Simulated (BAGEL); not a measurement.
# One shape, several levels: singlet CH2N+

Wanted: a comparison of 6 runs (HF/3-21G, HF/def2-TZVPP, B3LYP/6-31G*, B3LYP/def2-TZVPP, CASPT2(10,10)/6-31G*, RI-MP2/def2-TZVPP) of singlet CH2N+. 

The results are computed with BAGEL 1.2.2.

2 further runs of the same task are left out: 2 that didn't finish.

## 1. Starting point

CH2N+ has 4 atoms, charge +1, and is taken as a singlet. As SMILES of the parent species, `C=[N]`. Geometry: relaxed at PBE0-D4/def2-TZVP. That shape belongs to the parent species and isn't relaxed for this state.

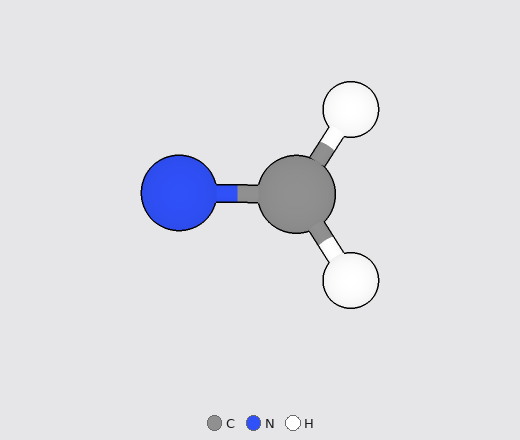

The structure, seen from a chosen angle (carbon grey, nitrogen blue, hydrogen white).

## 2. The energy at HF/3-21G (density fitting with cc-pvqz-jkfit) (run 1)

Contents of input.json:

```json
{ "bagel" : [

{
  "title" : "molecule",
  "basis" : "3-21g",
  "df_basis" : "cc-pvqz-jkfit",
  "angstrom" : true,
  "geometry" : [
    { "atom" : "C", "xyz" : [   -0.013600,   -0.011010,   -0.014470 ] },
    { "atom" : "N", "xyz" : [    0.727340,    0.588370,    0.773760 ] },
    { "atom" : "H", "xyz" : [   -0.870960,    0.487800,   -0.486820 ] },
    { "atom" : "H", "xyz" : [    0.157230,   -1.065160,   -0.272460 ] }
  ]
},
{
  "title" : "hf",
  "charge" : 1
},
{
  "title" : "print",
  "file" : "orbitals.molden",
  "orbitals" : true
}

]}
```

Run with:

```bash
$ BAGEL_NUM_THREADS=1 BAGEL input.json > input.out
```

Output:

```text
* using 1 threads per process

  ===============================================================
  ===============================================================

  *** Geometry ***

  { "atom" : "C", "xyz" : [     -0.025700,     -0.020806,     -0.027344 ] },
  { "atom" : "N", "xyz" : [      1.374473,      1.111858,      1.462194 ] },
  { "atom" : "H", "xyz" : [     -1.645876,      0.921808,     -0.919956 ] },
  { "atom" : "H", "xyz" : [      0.297122,     -2.012861,     -0.514875 ] },

  Number of auxiliary basis functions:      314

  Since a DF basis is specified, we compute 2- and 3-index integrals:
    o Being stored without compression. Storage requirement is 0.001 GB

  Number of basis functions:       22
  Number of electrons      :       15

    * METHOD: MOLECULE                             0.05

  *** RHF ***

  === Nuclear Repulsion ===
    27.6681702218

      * DIIS with orbital gradients will be used.

  === RHF iteration (3-21g) ===
      0        -92.46956743          0.03033463           0.00
      1        -92.51254264          0.01629194           0.00
      2        -92.52271473          0.00808952           0.00
      3        -92.52619390          0.00244528           0.00
      4        -92.52678261          0.00085070           0.00
      5        -92.52685633          0.00019216           0.00
      6        -92.52686115          0.00005875           0.00
      7        -92.52686157          0.00001460           0.00
      8        -92.52686158          0.00000621           0.00
      9        -92.52686158          0.00000098           0.00
     10        -92.52686158          0.00000014           0.00
     11        -92.52686158          0.00000005           0.00
     12        -92.52686158          0.00000001           0.00
    * SCF iteration converged.

    * Permanent dipole moment:
           (    0.708838,     0.573401,     0.754076) a.u.

    * METHOD: HF                                   0.06

    * METHOD: PRINT                                0.00

  ===============================================================
```

Wall time 0.24 s (1 thread of Arm Neoverse V1, shared host).

## 3. A single-point energy at HF/def2-TZVPP (density fitting with cc-pvqz-jkfit) (run 2)

Contents of hf.json:

```json
{ "bagel": [

{
  "title": "molecule",
  "basis": "tzvpp",
  "df_basis": "cc-pvqz-jkfit",
  "angstrom": "true",
  "geometry": [
    { "atom": "C", "xyz": [      -0.013600,      -0.011010,      -0.014470 ] },
    { "atom": "N", "xyz": [       0.727340,       0.588370,       0.773760 ] },
    { "atom": "H", "xyz": [      -0.870960,       0.487800,      -0.486820 ] },
    { "atom": "H", "xyz": [       0.157230,      -1.065160,      -0.272460 ] }
  ]
},

{
  "title": "hf",
  "charge": 1
},

{
  "title": "print",
  "file": "orbitals.molden",
  "orbitals": "true"
}

]}
```

Run with:

```bash
$ BAGEL_NUM_THREADS=1 BAGEL hf.json > hf.out
```

Output:

```text
* using 1 threads per process

  ===============================================================
  ===============================================================

  *** Geometry ***

  { "atom" : "C", "xyz" : [     -0.025700,     -0.020806,     -0.027344 ] },
  { "atom" : "N", "xyz" : [      1.374473,      1.111858,      1.462194 ] },
  { "atom" : "H", "xyz" : [     -1.645876,      0.921808,     -0.919956 ] },
  { "atom" : "H", "xyz" : [      0.297122,     -2.012861,     -0.514875 ] },

  Number of auxiliary basis functions:      314

  Since a DF basis is specified, we compute 2- and 3-index integrals:
    o Being stored without compression. Storage requirement is 0.020 GB

  Number of basis functions:       90
  Number of electrons      :       15

    * METHOD: MOLECULE                             0.10

  *** RHF ***

  === Nuclear Repulsion ===
    27.6681702218

      * DIIS with orbital gradients will be used.

  === RHF iteration (tzvpp) ===
      0        -93.01908167          0.01305096           0.02
      1        -93.07493867          0.00538456           0.02
      2        -93.08514553          0.00345923           0.02
[... 11 lines of this table left out ...]
     14        -93.09029765          0.00000000           0.02
    * SCF iteration converged.

    * Permanent dipole moment:
           (    0.649784,     0.525632,     0.691254) a.u.

    * METHOD: HF                                   0.31

    * METHOD: PRINT                                0.02

  ===============================================================
```

Wall time 0.56 s (1 thread of Arm Neoverse V1, shared host).

Runs 3 to 5 aren't shown in full; the table further down has their settings and results.

## 4. A single-point energy at RI-MP2/def2-TZVPP (density fitting with cc-pvqz-jkfit) (run 6)

Contents of input.json:

```json
{ "bagel": [

{
  "title": "molecule",
  "basis": "tzvpp",
  "df_basis": "cc-pvqz-jkfit",
  "angstrom": true,
  "geometry": [
    { "atom": "C", "xyz": [   -0.013600,   -0.011010,   -0.014470 ] },
    { "atom": "N", "xyz": [    0.727340,    0.588370,    0.773760 ] },
    { "atom": "H", "xyz": [   -0.870960,    0.487800,   -0.486820 ] },
    { "atom": "H", "xyz": [    0.157230,   -1.065160,   -0.272460 ] }
  ]
},
{ "title": "hf", "charge": 1 },
{ "title": "mp2", "charge": 1, "ncore": 2 }

]}
```

Run with:

```bash
$ BAGEL_NUM_THREADS=1 BAGEL input.json > input.out
```

Output:

```text
* using 1 threads per process

  ===============================================================
  ===============================================================

  *** Geometry ***

  { "atom" : "C", "xyz" : [     -0.025700,     -0.020806,     -0.027344 ] },
  { "atom" : "N", "xyz" : [      1.374473,      1.111858,      1.462194 ] },
  { "atom" : "H", "xyz" : [     -1.645876,      0.921808,     -0.919956 ] },
  { "atom" : "H", "xyz" : [      0.297122,     -2.012861,     -0.514875 ] },

[... 23 lines left out ...]
    * SCF iteration converged.
[... 1 line left out ...]
    * Permanent dipole moment:
[... 2 lines left out ...]
    * METHOD: HF                                   0.32

  *** RHF ***

  === Nuclear Repulsion ===
    27.6681702218

      * DIIS with orbital gradients will be used.

  === RHF iteration (tzvpp) ===
      0        -93.09029765          0.00000000           0.01
    * SCF iteration converged.

    * Permanent dipole moment:
           (    0.649784,     0.525632,     0.691254) a.u.

  === DF-MP2 calculation ===

    * freezing 2 orbitals
    * 3-index integral transformation done
    * assembly done

      MP2 correlation energy:   -0.3020056578      0.01

      MP2 total energy:        -93.3923033046

    * METHOD: MP2                                  0.05

  ===============================================================
```

Run time: 0.61 s. Hardware: 1 thread of Arm Neoverse V1, shared host.

## 5. The series

```csv
run,level,iteration cap,active rule,energy (Eh),HOMO energy (eV),LUMO energy (eV),HOMO–LUMO gap (eV),wall time
1,HF/3-21G (density fitting with cc-pvqz-jkfit),–,–,-92.526862,-23.17,-8.18,14.99,0.24 s
2,HF/def2-TZVPP (density fitting with cc-pvqz-jkfit),–,–,-93.090298,-23.11,-8.12,14.99,0.56 s
3,"B3LYP/6-31G* (density fitting with cc-pvqz-jkfit, spherical functions)",–,–,-93.590887,-19.21,-13.87,5.34,1.1 s
4,B3LYP/def2-TZVPP (density fitting with cc-pvqz-jkfit),–,–,-93.629905,-19.24,-13.87,5.37,2.6 s
5,"CASPT2(10,10)/6-31G* (density fitting with cc-pvqz-jkfit, spherical functions)",200,valence,-93.323109,–,–,–,45 s
6,RI-MP2/def2-TZVPP (density fitting with cc-pvqz-jkfit),–,–,-93.392303,–,–,–,0.61 s
```

## 6. Results

| quantity | value |
| --- | --- |
| run 6: total energy | -93.39230 Eh |
| run 6: correlation energy (2 core orbitals frozen) | -302.0 mEh |

In words: Over runs 1, 2, 3, 4 the HOMO–LUMO gap runs from 5.34 eV (B3LYP/6-31G*) to 14.99 eV (HF/3-21G). The two ends differ in method and basis. All runs together took 50 s, the longest 45 s.
